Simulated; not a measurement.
# Bands of ZrSeS along high-symmetry lines

A single layer of ZrSeS with a hexagonal cell, 3.0 Å from its lowest to its highest nuclei; a = 3.659 Å in the plane. The plot shows bands calculated with the PBEsol functional (a plane-wave cutoff of 420 eV and 6 × 6 × 1 k-points). Dots are the computed points. Zero is the top of the valence band.

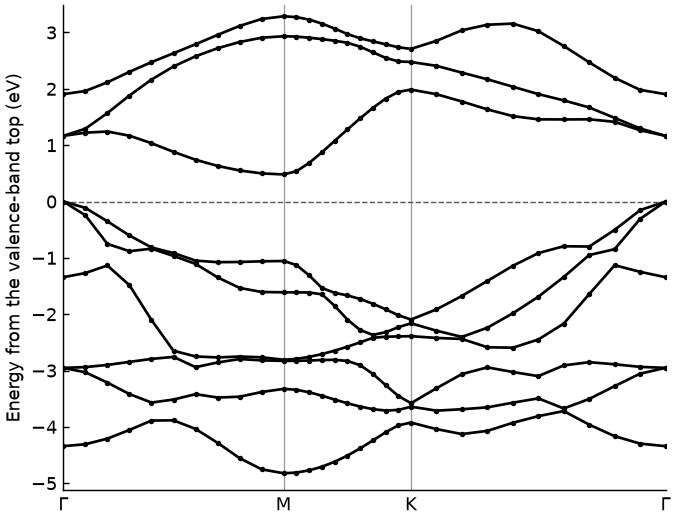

**Where on the path does the valence band peak?** At Γ.

**Where does the lowest empty state lie?** At M.

**Is the gap on this path direct, and how large is it?** Indirect, 0.48 eV; the smallest vertical gap is 1.17 eV.

PBEsol as a rule gives too small a gap, so the measured one is probably larger. Spin–orbit coupling isn't included.

The run (SCF and bands, PBEsol, ZrSeS, 3 atoms, k-mesh 6×6×1, cutoff 420 eV) took 6.8 s on 4 threads of Arm Neoverse V1, shared host.
